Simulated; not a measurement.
# CsGa: structure types compared, part 2 of 4

Which of 2 starting structures gives the lowest energy for CsGa? Each is relaxed alike.

DFT PBE, scalar-relativistic, plane waves, PAW. Earlier steps stand in the parts before.

### Step 5. Stability test: the unmoved cell on a coarse mesh (candidate A)

Contents of input.yaml:

```yaml
crystal:
  lattice:
    - [0.0, 0.0, 4.4364624308]
    - [8.8729248616, 0.0, 0.0]
    - [0.0, 8.8729248616, 0.0]
  atoms:
    - { symbol: Cs, position: [0.0, 0.0, 0.0] }
    - { symbol: Cs, position: [0.0, 0.0, 0.5] }
    - { symbol: Cs, position: [0.0, 0.5, 0.0] }
    - { symbol: Cs, position: [0.0, 0.5, 0.5] }
    - { symbol: Ga, position: [0.5, 0.25, 0.25] }
    - { symbol: Ga, position: [0.5, 0.25, 0.75] }
    - { symbol: Ga, position: [0.5, 0.75, 0.25] }
    - { symbol: Ga, position: [0.5, 0.75, 0.75] }
basis:
  ecutwfc: 420
kpoints:
  mp_grid: { grid: [6, 4, 4] }
hamiltonian:
  xc: pbe
scf:
  occupations: { method: gaussian, width: 0.1 }
output:
  forces: true
  stress: true
  eigenvalues: true
```

Run with:

```
$ dft run input.yaml --threads 1 --pin off --max-ram 2560MiB --backend cpu --events-out ev --progress --plain --runs-dir out
```

What it wrote, shortened:

```text
Warning: RAYON_NUM_THREADS=1 ignored (pool sized by the plan → 1); use --threads N
[...]
Pseudopotentials: kind: paw
Pseudopotential: Cs, paw, valence charge 9, recommended cutoff 420 eV (normal), Cs.paw
Pseudopotential: Ga, paw, valence charge 13, recommended cutoff 420 eV (normal), Ga.paw
Functional definition: PBE
[...]
Crystal: 8 atoms, lattice volume = 349.277 Å³
[...]
  atom   5  Ga     0.00000000     0.00000000     0.00000000
  atom   6  Ga     0.00000000     0.00000000     0.00000000
  atom   7  Ga     0.00000000     0.00000000     0.00000000
  atom   8  Ga     0.00000000     0.00000000    -0.00000000
[...]
--- Stress (GPa, compression-positive) ---
        0.030126       0.000000      -0.000000
       -0.000000       0.030126       0.000000
       -0.000000       0.000000       0.051851
  P = ⅓ Tr σ = 0.0374 GPa (0.374 kbar)
--- Band table (eV; the first three rows and the last of 24) ---
[...]
```

Wall time 31 s (1 thread of Intel Xeon Platinum 8488C (Sapphire Rapids), shared host); peak memory 0.72 GiB.

The cell is 4 times the relaxed one, so that distortions of longer period can show.

### Step 6. Rattled and relaxed without symmetry (candidate A)

Atoms are moved at random (σ = 0.15 Å a coordinate) and the cell is strained at random by about 1.5 %.

Contents of input.yaml:

```yaml
crystal:
  lattice:
    - [0.0479755008, 0.005485105, 4.4397326587]
    - [8.7339710685, 0.0620997981, 0.0959510015]
    - [0.0620997981, 8.9629458135, 0.0109702099]
  atoms:
    - { symbol: Cs, position: [0.0100997957, -0.0028869663, -0.0053958213] }
    - { symbol: Cs, position: [-0.0094290939, -0.005005349, 0.496693243] }
    - { symbol: Cs, position: [-0.0217881312, 0.4887119025, 0.0034090117] }
    - { symbol: Cs, position: [-0.0010707135, 0.5102653339, 0.5024933927] }
    - { symbol: Ga, position: [0.4580116981, 0.2614340017, 0.2538485404] }
    - { symbol: Ga, position: [0.5574213204, 0.2357431916, 0.7314084934] }
    - { symbol: Ga, position: [0.4826824456, 0.7484480867, 0.2613345269] }
    - { symbol: Ga, position: [0.5240726787, 0.7632897988, 0.7562086132] }
basis:
  ecutwfc: 420
kpoints:
  mp_grid: { grid: [6, 4, 4] }
hamiltonian:
  xc: pbe
scf:
  occupations: { method: gaussian, width: 0.1 }
output:
  forces: true
  stress: true
  eigenvalues: true
relax:
  adjacent_minimum: "off"
  f_tol: 0.015
  max_steps: 120
  cell: { stress_tol: 0.15 }
```

Run with:

```
$ dft run input.yaml --threads 1 --pin off --max-ram 2560MiB --backend cpu --events-out ev --progress --plain --runs-dir out
```

What it wrote:

```text
Warning: RAYON_NUM_THREADS=1 ignored (pool sized by the plan → 1); use --threads N
[... 9 set-up lines as earlier in the session ...]
Crystal: 8 atoms, lattice volume = 347.493 Å³
Basis set: ecut = 420 eV, 6801 PW (Γ), exchange–correlation on 60×120×120 points (8 copies of the dense FFT grid, shifted against one another)
Bands: 53, of which v1, the nominal top of the filled ones, is band 44 counted from 1 (43 counted from 0)
Symmetry: 1 space group operations
Space group: P1 (ITA 1), of the structure as read, at distance tolerance 7.0e-5 Å
k-points: 52 of 96 (time reversal used)
[... 8 set-up lines as earlier in the session ...]
SCF iter   1: F=—  HF=-37812.330762 eV  |F-HF|=—  |Δ(HF+E_count)|=         —  Δρ=9.56e-4  dr2=7.25e-3  ethr=1.77e-3  ⟨swp⟩=10.9  Hψ=11498  notcnv=0
preconditioner: auto → Kerker (q_TF=auto, 2.170 Å⁻¹)  [metal: Δε(μ)=0.006 eV  Ē_g=12.154 eV  σ=0.100 eV  W_gap=0.03  n_scr=70 (ndim 8)  ℏωp=17.8 eV  f_vac=0.000  D(μ)=9.58/eV (n_scr^D=74)]
SCF iter   2: F=—  HF=-37812.329634 eV  |F-HF|=—  |Δ(HF+E_count)|=   1.13e-3  Δρ=6.68e-4  dr2=4.24e-3  ethr=8.24e-6  ⟨swp⟩=2.3  Hψ=5338  notcnv=0  defer=3
SCF iter   3: F=—  HF=-37812.329517 eV  |F-HF|=—  |Δ(HF+E_count)|=   1.17e-4  Δρ=2.31e-4  dr2=3.73e-4  ethr=4.82e-6  ⟨swp⟩=2.8  Hψ=4952  notcnv=0  defer=3
SCF iter   4: F=—  HF=-37812.329424 eV  |F-HF|=—  |Δ(HF+E_count)|=   9.26e-5  Δρ=1.31e-4  dr2=9.91e-5  ethr=4.24e-7  ⟨swp⟩=2.0  Hψ=4728  notcnv=0  defer=3
SCF iter   5: F=—  HF=-37812.329348 eV  |F-HF|=—  |Δ(HF+E_count)|=   7.65e-5  Δρ=6.11e-5  dr2=3.76e-5  ethr=1.13e-7  ⟨swp⟩=2.0  Hψ=4769  notcnv=0  defer=3
SCF iter   6: F=—  HF=-37812.329348 eV  |F-HF|=—  |Δ(HF+E_count)|=   6.48e-7  Δρ=1.57e-5  dr2=2.58e-6  ethr=4.28e-8  ⟨swp⟩=2.1  Hψ=3620  notcnv=0  defer=3
SCF iter   7: F=—  HF=-37812.329349 eV  |F-HF|=—  |Δ(HF+E_count)|=   5.88e-7  Δρ=1.13e-5  dr2=6.66e-7  ethr=2.93e-9  ⟨swp⟩=2.0  Hψ=4807  notcnv=0  defer=3
SCF iter   8: F=—  HF=-37812.329349 eV  |F-HF|=—  |Δ(HF+E_count)|=   3.37e-7  Δρ=3.91e-6  dr2=1.66e-7  ethr=7.57e-10  ⟨swp⟩=2.0  Hψ=4774  notcnv=0  defer=3
SCF iter   9: F=-37812.329349 eV  HF=-37812.329349 eV  |F-HF|=1.78e-8  |Δ(HF+E_count)|=   1.50e-8  Δρ=1.56e-6  dr2=3.39e-8  ethr=1.14e-10  ⟨swp⟩=11.2  Hψ=11679  notcnv=0
SCF 1 converged in 9 iterations: F = -37812.329349 eV  dr2 = 3.39e-8
relax step   1: F+E_penalty+E_count = -37812.32934867 eV  Δ(F+E_penalty+E_count) = +0.000e0 eV  max|allowed force component| = 2.973e-1 eV/Å  Δτ_max = 0.0000 Å  P = +0.191 GPa  Ω = 347.493 Å³  (9 SCF iters, dr2 threshold 1.00e-7 eV, accepted)
Crystal: 8 atoms, lattice volume = 349.278 Å³
Basis set: ecut = 420 eV, 6843 PW (Γ), exchange–correlation on 60×120×120 points (8 copies of the dense FFT grid, shifted against one another)
[... 2 set-up lines as earlier in the session ...]
iter 1 solved again at ethr=5.67e-5 eV; its pass at ethr=3.10e-3 eV (dr2=4.99e-2 eV) is discarded
SCF iter   1: F=—  HF=-37812.423704 eV  |F-HF|=—  |Δ(HF+E_count)|=         —  Δρ=3.52e-3  dr2=5.34e-2  ethr=5.67e-5  ⟨swp⟩=1.2  Hψ=10703  notcnv=0
preconditioner: auto → Kerker (q_TF=auto, 2.168 Å⁻¹)  [metal: Δε(μ)=0.002 eV  Ē_g=12.173 eV  σ=0.100 eV  W_gap=0.01  n_scr=70 (ndim 8)  ℏωp=17.8 eV  f_vac=0.000  D(μ)=9.63/eV (n_scr^D=74)]
SCF iter   2: F=—  HF=-37812.412620 eV  |F-HF|=—  |Δ(HF+E_count)|=   1.11e-2  Δρ=1.75e-3  dr2=1.38e-2  ethr=5.67e-5  ⟨swp⟩=1.1  Hψ=2907  notcnv=0
SCF iter   3: F=—  HF=-37812.409253 eV  |F-HF|=—  |Δ(HF+E_count)|=   3.37e-3  Δρ=2.16e-4  dr2=4.42e-4  ethr=1.57e-5  ⟨swp⟩=2.0  Hψ=4944  notcnv=0
SCF iter   4: F=—  HF=-37812.409217 eV  |F-HF|=—  |Δ(HF+E_count)|=   3.68e-5  Δρ=1.47e-4  dr2=1.59e-4  ethr=5.02e-7  ⟨swp⟩=2.0  Hψ=4852  notcnv=0
SCF iter   5: F=—  HF=-37812.409167 eV  |F-HF|=—  |Δ(HF+E_count)|=   4.96e-5  Δρ=6.79e-5  dr2=4.57e-5  ethr=1.81e-7  ⟨swp⟩=2.0  Hψ=4835  notcnv=0
SCF iter   6: F=—  HF=-37812.409155 eV  |F-HF|=—  |Δ(HF+E_count)|=   1.23e-5  Δρ=2.61e-5  dr2=7.77e-6  ethr=5.19e-8  ⟨swp⟩=2.0  Hψ=4787  notcnv=0
SCF iter   7: F=-37812.409155 eV  HF=-37812.409156 eV  |F-HF|=3.14e-7  |Δ(HF+E_count)|=   9.65e-7  Δρ=1.04e-5  dr2=5.07e-7  ethr=9.09e-10  ⟨swp⟩=7.0  Hψ=14409  notcnv=0
SCF 2 converged in 7 iterations: F = -37812.409155 eV  dr2 = 5.07e-7
relax step   2: F+E_penalty+E_count = -37812.40915519 eV  Δ(F+E_penalty+E_count) = -7.981e-2 eV  max|allowed force component| = 1.782e-1 eV/Å  Δτ_max = 0.1049 Å  P = +0.065 GPa  Ω = 349.278 Å³  energy of the carried Pulay correction = -9.065e-5 eV  (7 SCF iters, dr2 threshold 8.00e-7 eV, accepted)
Step cancelled. What follows is not a result of the run: it is the report of the last solve that finished, which converged after 7 SCF iterations.
Free energy (F): -37812.409155 eV
Harris-Foulkes:  -37812.409156 eV  (|F-HF|=3.14e-7)
Internal energy: -37812.361142 eV  (E = F + TS)
E sigma→0 (E₀):  -37812.385148 eV
Entropy (-TS):   -0.048013 eV (-6.002 meV/atom)
Fermi energy:    5.163302 eV
--- Per-component energies (eV) ---
  E_band       = -595.505370
  E_kinetic    = 1021.566795
  E_local      = -10314.074164  (includes V_loc(G=0)·N_el)
  E_nonlocal   = 1803.143803
  E_hartree    = 4657.859702
  E_xc         = -969.468253
  E_vxc        = -730.527559  (∫ρ·V_xc dr)
  E_paw        = -28200.678678  (= ΣΔE_a)
  E_vpaw       = -1691.313561  (= ΣTr[D̂ρ^β])
  E_aug_tail   = -0.000425  (compensation charges beyond the density's cutoff)
  E_ewald      = -5810.709921
  E_smearing   = -0.048013  (= −TS)
  E_closure    = -0.000000  (closes the sum)
  Σ components = -37812.409155   (vs F -37812.409155, Δ=0.00e0)
--- Forces (eV/Å), atoms counted from 1 ---
  atom   1  Cs     0.02681642     0.07635128    -0.00417696
  atom   2  Cs     0.04058949    -0.03207690     0.05327227
  atom   3  Cs     0.06694552    -0.05250182     0.05337523
  atom   4  Cs    -0.05110821     0.03952321     0.01230000
  atom   5  Ga     0.00430469     0.09170099     0.10261088
  atom   6  Ga    -0.06894779    -0.01043655    -0.17816114
  atom   7  Ga    -0.07526912    -0.08643562     0.03244510
  atom   8  Ga     0.05670115    -0.02610904    -0.07162021
  max |Σ_I F_I| component: 4.52e-5 eV/Å
--- Stress (GPa, compression-positive) ---
        0.040672      -0.051473      -0.160709
       -0.051473       0.070784      -0.049557
       -0.160709      -0.049557       0.059371
  P = ⅓ Tr σ = 0.0569 GPa (0.569 kbar)
--- Band table (eV; the first three rows and the last of 52) ---
  k-point 0: bands = ["-17.2903", "-17.2276", "-17.1929", "-17.1332", "-9.9203", "-9.9176", "-9.9161", "-9.9154", "-9.9139", "-9.9119", "-9.9113", "-9.9112", "-9.9104", "-9.9101", "-9.9075", "-9.9071", "-9.9065", "-9.9057", "-9.9042", "-9.9027", "-9.9006", "-9.9002", "-9.8973", "-9.8914", "-4.6241", "-4.5812", "-4.4201", "-4.3503", "-3.9502", "-3.9414", "-3.9109", "-3.8658", "-3.8500", "-3.8430", "-3.8050", "-3.7668", "-0.9443", "-0.1205", "0.1121", "0.1692", "3.8411", "3.8500", "5.4058", "5.5295", "6.5949", "6.6118", "6.7340", "6.8612", "7.1046", "7.1429", "7.2097", "7.3514", "7.4865"]
  k-point 1: bands = ["-17.2892", "-17.2265", "-17.1941", "-17.1343", "-9.9202", "-9.9174", "-9.9160", "-9.9152", "-9.9137", "-9.9119", "-9.9113", "-9.9111", "-9.9102", "-9.9100", "-9.9078", "-9.9073", "-9.9068", "-9.9058", "-9.9043", "-9.9027", "-9.9006", "-9.9003", "-9.8974", "-9.8915", "-4.5983", "-4.5024", "-4.4485", "-4.2848", "-4.0495", "-3.9451", "-3.9293", "-3.9060", "-3.8629", "-3.8489", "-3.8097", "-3.7699", "-0.7986", "-0.0831", "-0.0513", "0.1335", "3.9964", "4.2102", "5.0704", "5.6119", "6.1706", "6.3516", "6.7224", "6.8318", "6.9535", "7.1894", "7.2989", "7.3974", "7.5528"]
  k-point 2: bands = ["-17.2880", "-17.2254", "-17.1953", "-17.1355", "-9.9202", "-9.9172", "-9.9159", "-9.9150", "-9.9135", "-9.9120", "-9.9114", "-9.9110", "-9.9099", "-9.9095", "-9.9082", "-9.9078", "-9.9069", "-9.9058", "-9.9044", "-9.9027", "-9.9007", "-9.9005", "-9.8974", "-9.8916", "-4.5496", "-4.5042", "-4.3145", "-4.2627", "-4.1457", "-4.0800", "-3.9396", "-3.9014", "-3.8594", "-3.8553", "-3.8150", "-3.7731", "-0.4990", "-0.3857", "0.0254", "0.0464", "4.4344", "4.5132", "5.0229", "5.0989", "5.8267", "6.0081", "6.9196", "6.9816", "7.0671", "7.1405", "7.1819", "7.1971", "7.5368"]
  k-point 51: bands = ["-17.2503", "-17.2005", "-17.1563", "-17.1106", "-9.9215", "-9.9176", "-9.9172", "-9.9154", "-9.9145", "-9.9135", "-9.9131", "-9.9100", "-9.9091", "-9.9083", "-9.9067", "-9.9063", "-9.9053", "-9.9041", "-9.9036", "-9.9012", "-9.8997", "-9.8989", "-9.8955", "-9.8904", "-4.4551", "-4.4222", "-4.3945", "-4.3630", "-4.1729", "-4.1409", "-4.1171", "-4.1079", "-4.0810", "-4.0472", "-4.0192", "-3.9943", "-0.0097", "0.0322", "0.0851", "0.1666", "4.7266", "4.7732", "4.7969", "4.8157", "5.0899", "5.1659", "5.2925", "5.3760", "6.3486", "6.4180", "6.4473", "6.4895", "8.7889"]
End of that report.
Error: SIGTERM received: cancelled by the caller after 2 completed ionic steps
```

Run time: 3.2 min. Hardware: 1 thread of Intel Xeon Platinum 8488C (Sapphire Rapids), shared host.

Time ran out before the run ended; nothing from it is used below.

### Step 7. Candidate B: NaTl (B32) type (Fd-3m, No. 227)

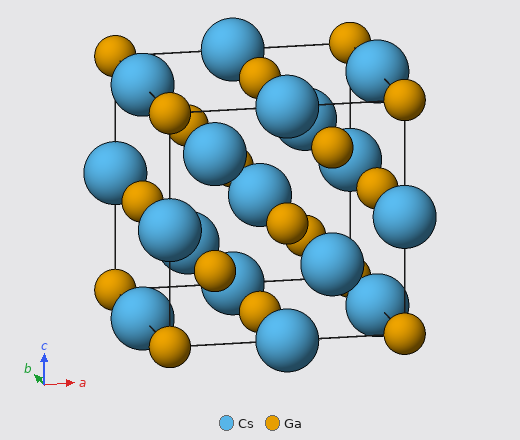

The start of candidate B, seen slightly off an axis (caesium blue, gallium amber); 1×1×1 cells, with atoms on the faces drawn twice.

```
CELL_PARAMETERS angstrom
0.00000 4.07679 4.07679
4.07679 0.00000 4.07679
4.07679 4.07679 0.00000
ATOMIC_POSITIONS crystal
Cs 0.50000 0.50000 0.50000
Cs 0.75000 0.75000 0.75000
Ga 0.00000 0.00000 0.00000
Ga 0.25000 0.25000 0.25000
```

### Step 8. Probe: one point at the start (candidate B)

Contents of input.yaml:

```yaml
crystal:
  lattice:
    - [0.0, 4.0767895092, 4.0767895092]
    - [4.0767895092, 0.0, 4.0767895092]
    - [4.0767895092, 4.0767895092, 0.0]
  atoms:
    - { symbol: Cs, position: [0.5, 0.5, 0.5] }
    - { symbol: Cs, position: [0.75, 0.75, 0.75] }
    - { symbol: Ga, position: [0.0, 0.0, 0.0] }
    - { symbol: Ga, position: [0.25, 0.25, 0.25] }
basis:
  ecutwfc: 420
kpoints:
  mp_grid: { grid: [4, 4, 4] }
hamiltonian:
  xc: pbe
scf:
  occupations: { method: gaussian, width: 0.1 }
  lower_state_search: "off"
output:
  forces: true
  stress: true
  eigenvalues: true
```

Run with:

```
$ dft run input.yaml --threads 1 --pin off --max-ram 2560MiB --backend cpu --events-out ev --progress --plain --runs-dir out
```

What it wrote, shortened:

```text
Warning: RAYON_NUM_THREADS=1 ignored (pool sized by the plan → 1); use --threads N
[...]
[... 4 set-up lines as earlier in the session ...]
[...]
Crystal: 4 atoms, lattice volume = 135.514 Å³
[...]
  atom   1  Cs     0.00000000    -0.00000000     0.00000000
  atom   2  Cs     0.00000000    -0.00000000     0.00000000
  atom   3  Ga     0.00000000    -0.00000000     0.00000000
  atom   4  Ga     0.00000000     0.00000000     0.00000000
[...]
--- Stress (GPa, compression-positive) ---
        1.373126       0.000000      -0.000000
        0.000000       1.373126      -0.000000
       -0.000000      -0.000000       1.373126
  P = ⅓ Tr σ = 1.3731 GPa (13.731 kbar)
--- Band table (eV; the first three rows and the last of 8) ---
[... band rows left out ...]
[...]
```

Wall time 3 s (1 thread of Intel Xeon Platinum 8488C (Sapphire Rapids), shared host); peak memory 0.42 GiB.

From the probe: pressure 1.4 GPa, largest force 0.00 eV/Å, gap on this mesh none (metal). The gap decides the next run's mesh: 10×10×10 points.

[end of part 2 of 4]
